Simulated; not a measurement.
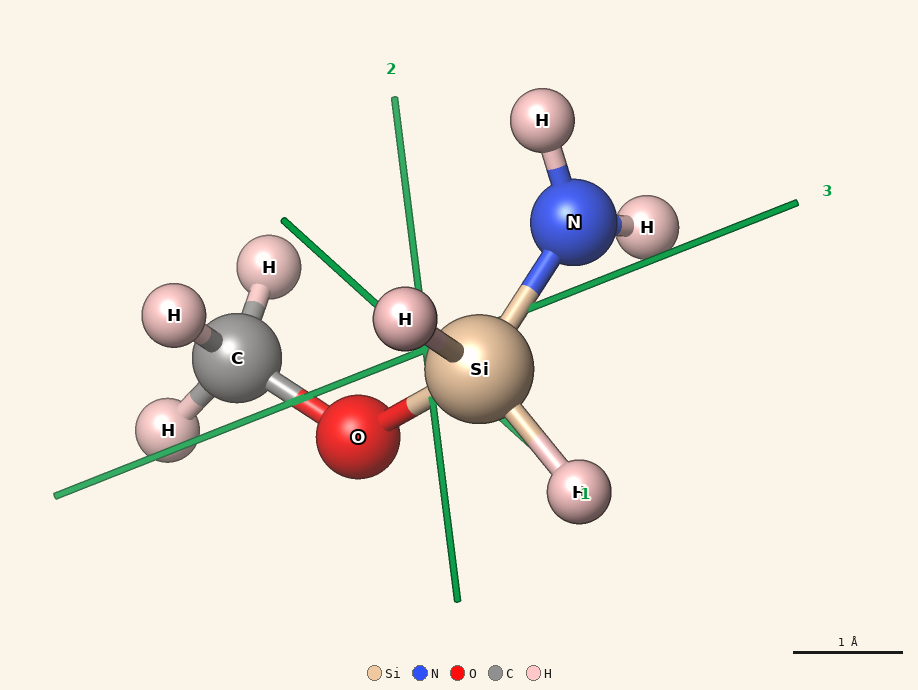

The three principal axes of inertia are drawn and numbered. Atoms fade into the background with distance from the viewer. The computed structure is the end point of a PBE0-D4/def2-TZVP optimisation. Masses are those of the most abundant isotopes; constants are for the rigid equilibrium geometry.

**Which line is the a axis (least moment of inertia), which b and which c?**

a is line 3, b is line 2, c is line 1; the moments are 42.8, 134, 158 u Å².

**What kind of rotor is it, and what are its rotational constants in MHz?**

An asymmetric top (C1): A = 11809, B = 3777, C = 3199 MHz. Ray's parameter κ is −0.87, close to the prolate limit.

The PBE0-D4/def2-TZVP relaxation behind this (11 atoms in its input) took 8 s (wall time) on 4 threads of Arm Neoverse V1. The host was shared with other jobs. The program was a development build.
